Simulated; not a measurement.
BGeH8NO

Input file:

```
crystal:
  periodic: [false, false, false]
  atoms:
    - {symbol: B, position_ang: [-1.474883, -0.637553, 1.729218]}
    - {symbol: Ge, position_ang: [0.361727, 1.458803, 0.993851]}
    - {symbol: N, position_ang: [-0.400614, -0.266176, 0.539824]}
    - {symbol: O, position_ang: [-1.977889, 0.702055, 2.041535]}
    - {symbol: H, position_ang: [-2.210603, 0.782167, 2.971422]}
    - {symbol: H, position_ang: [-0.803253, -1.156841, 2.623332]}
    - {symbol: H, position_ang: [-2.288940, -1.405325, 1.219804]}
    - {symbol: H, position_ang: [-0.892460, -0.201883, -0.355109]}
    - {symbol: H, position_ang: [0.310903, -0.991220, 0.427237]}
    - {symbol: H, position_ang: [0.715617, 1.463472, 2.479480]}
    - {symbol: H, position_ang: [1.667140, 1.469585, 0.153761]}
    - {symbol: H, position_ang: [-0.560481, 2.571342, 0.499818]}
basis:
  gaussian: {orbitals: def2-TZVPD}
output: {forces: true, orbitals: {seedname: orbitals}}
hamiltonian: {xc: pbe0}
```

Command:

```sh
dft run input.yaml --threads 2 --pin off --max-ram 4350MiB --events-out events.jsonl --progress --plain --runs-dir runs
```

Geometry: B3LYP-D3(BJ)/def2-SVP.

These are results of isolated molecule in a Gaussian basis; Kohn-Sham density functional theory, functional PBE0, not measurements.

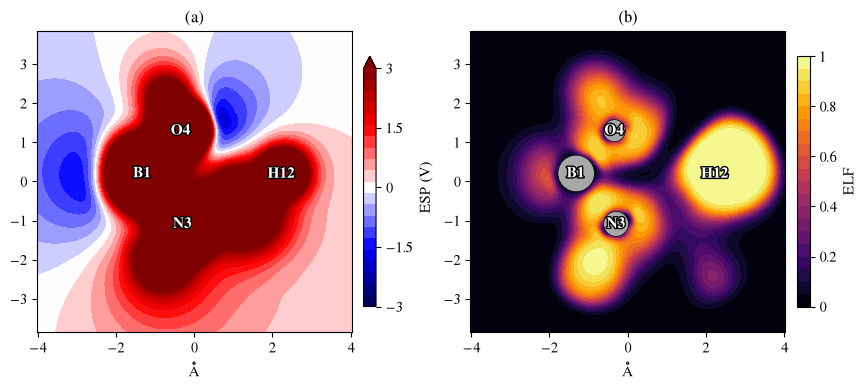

Figure 1. (a) electrostatic potential; (b) electron localisation function on the plane of atoms N3, B1 and O4. Grey discs cover the atomic cores in the ELF map.

> Interpret the plot.

Atoms in the plane: B, N, O and H.
B–O (1.46 Å): the ELF peaks at about 0.90 between the atoms; a shared but strongly polarised pair.
B–N (1.65 Å): the ELF peaks at about 0.95 between the atoms, as expected for a shared but strongly polarised pair.
The ELF also peaks beside O4, away from the bonds: lone-pair regions.
In this plane, outside the dense part of the molecule, the potential is most negative (−1.9 V) near O4.

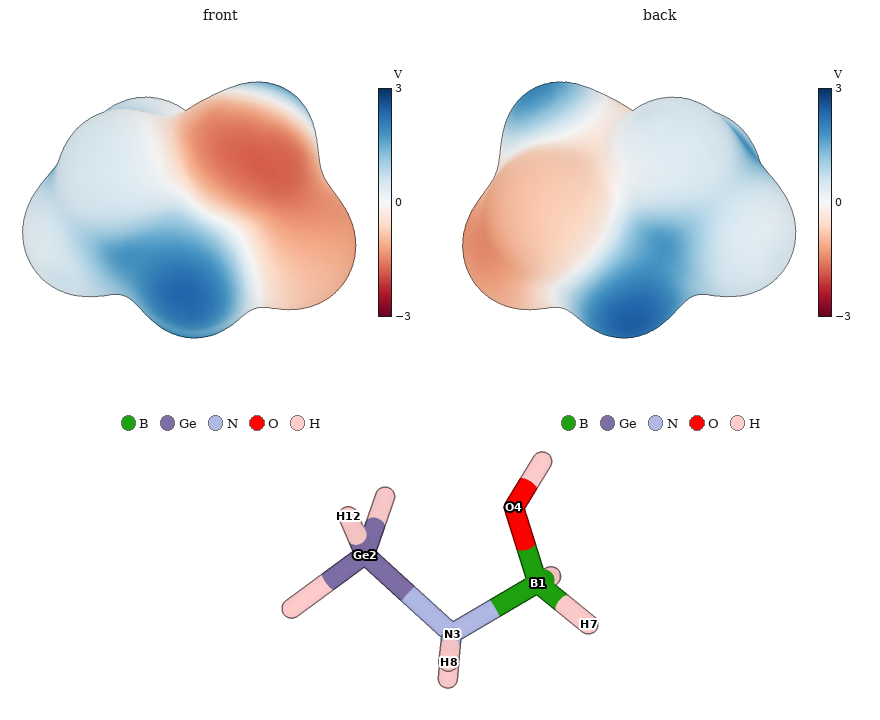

Figure 2. The molecular electrostatic potential painted on the density surface at 0.002 e/bohr³, seen from the front and from behind; red is negative and blue positive. The bare structure is drawn below in the same view.

> Which sites attract a positive test charge, and which a negative one?

A positive charge is drawn to the negative regions and a negative charge to the positive ones. The most negative region (about −1.8 V) lies over O4, the most positive (about +2.4 V) over H8 and H9. O4 is a likely acceptor of a hydrogen bond.

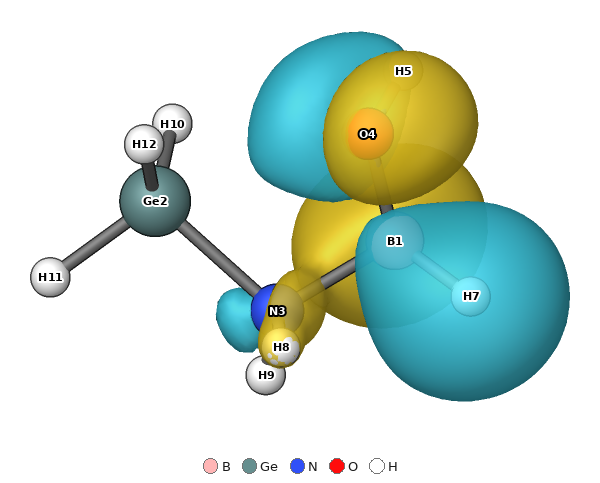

Figure 3. The HOMO at ±0.08 Å⁻³ᐟ² (yellow and cyan are the two phases), seen across its widest extent.

> Describe this orbital and give its energy.

Its weight (Hirshfeld) is mainly on O4 (about 35 %), B1 (about 20 %), H7 (about 20 %) and H6 (about 15 %). Its energy is −6.77 eV.

The run behind this (12 atoms in its input) took 11 s of wall time on 2 threads of Arm Neoverse V1. The host was shared, so the time is rough. The program was a development build.
